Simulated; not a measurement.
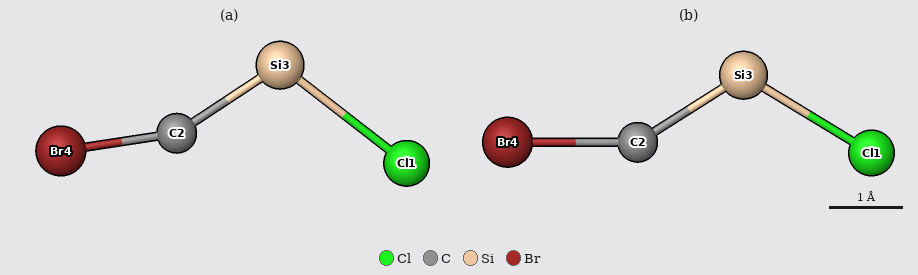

The structure of SiCBrCl before (left) and after (right) a relaxation, at one scale.

The picture is a ball-and-stick view, seen face on.



Theory: RKS PBE-D4/def2-SVP. (force threshold 0.03 eV/Å; at most 250 steps)

### Describe what moved and what it gained.

Over 6 accepted moves (7 points after the start) the energy falls by 0.669 eV. The largest force component goes from 4.7 to 0.0025 eV/Å. The line search rejected the trial step at point 4 of the run, counted from 0. Br4 moves most after the best rigid fit: 0.21 Å. Largest moves by element: Br 0.21 Å, Cl 0.16 Å, Si 0.15 Å, C 0.13 Å. Near-neighbour distances that change, for instance: C2–Br4 1.619 → 1.801 Å, Cl1–Si3 2.234 → 2.088 Å, C2–Si3 1.700 → 1.722 Å. Among the angles between lasting bonds that change: Si3–C2–Br4 155.0° → 147.3°, Cl1–Si3–C2 108.9° → 116.4°.

Cost: a run of the calculation behind this (4 atoms in its input) took 13 s of wall time on 2 threads of Intel Xeon Platinum 8259CL. Command: `dft run in.yaml --threads 2 --pin off --events-out ev --progress --plain --max-ram 4352MiB`. The host was shared, and the program was a development build.
